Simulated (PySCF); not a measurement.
# C5H5BN2 (SMILES CC#[N+][BH2-]C#CC#N): what the fields show

| atom | x (Å) | y (Å) | z (Å) |
| --- | --- | --- | --- |
| C | -2.7367 | 0.8597 | -0.2356 |
| C | -1.5931 | 0.0210 | -0.0705 |
| N | -0.6790 | -0.6597 | 0.0653 |
| B | 0.5423 | -1.4822 | 0.2230 |
| C | 1.7147 | -0.5614 | -0.2097 |
| C | 2.6372 | 0.1534 | -0.5413 |
| C | 3.6622 | 0.9651 | -0.9144 |
| N | 4.5181 | 1.6673 | -1.2333 |
| H | -2.4552 | 1.7482 | -0.8014 |
| H | -3.5163 | 0.3222 | -0.7761 |
| H | -3.1186 | 1.1625 | 0.7398 |
| H | 0.6053 | -1.7761 | 1.3760 |
| H | 0.4146 | -2.4196 | -0.5008 |

Geometry: GFN2-xTB.

Level of theory: PySCF, PBE0/pcSseg-1, SCF density, gas phase, non-relativistic.

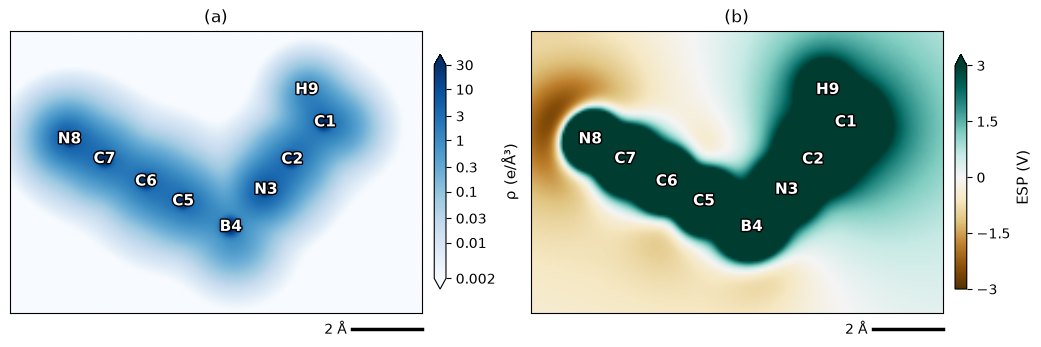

Figure 1. (a) total electron density; (b) electrostatic potential on the plane of atoms N3, B4 and C5.

### What does the map show?

Atoms in the plane: C, N, B and H.
C–N (1.15 Å): ρ at the midpoint is about 3.4 e/Å³.
C–C (1.21 Å): the density is about 2.7 e/Å³ at the midpoint.
B–N (1.48 Å): ρ is about 1.5 e/Å³ halfway.
C–B (1.55 Å): ρ is about 1.4 e/Å³ halfway.
C–H (1.09 Å): ρ is about 2 e/Å³ halfway.
In this plane, outside the dense part of the molecule, the potential is most negative (−2.5 V) near N8.

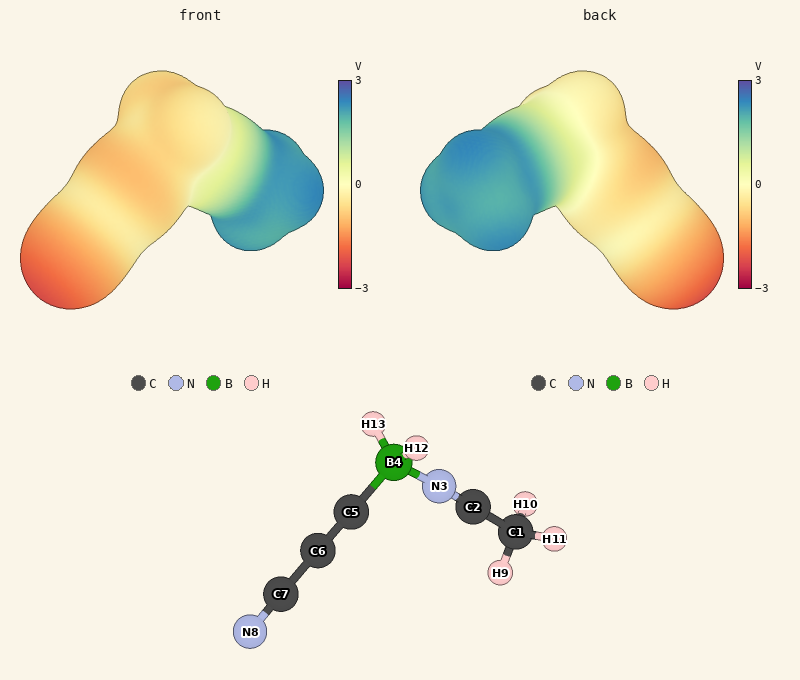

Figure 2. The molecular electrostatic potential painted on the density surface at 0.002 e/bohr³, seen from the front and from behind; red is negative and blue positive. The bare structure is drawn below in the same view.

### Describe the electrostatic potential map.

The most negative region (about −2.1 V) lies over N8, the most positive (about +2.4 V) over H10 and H11. N8 is a likely acceptor of a hydrogen bond.

### What dipole moment does the calculation give?

Its dipole moment is 10.95 D.

The PBE0/pcSseg-1 NMR shielding run behind this (13 atoms in its input) took 23 s (wall time) on one thread of Arm Neoverse V1, with a peak memory of 0.72 GiB. The host was shared, so the time is rough.
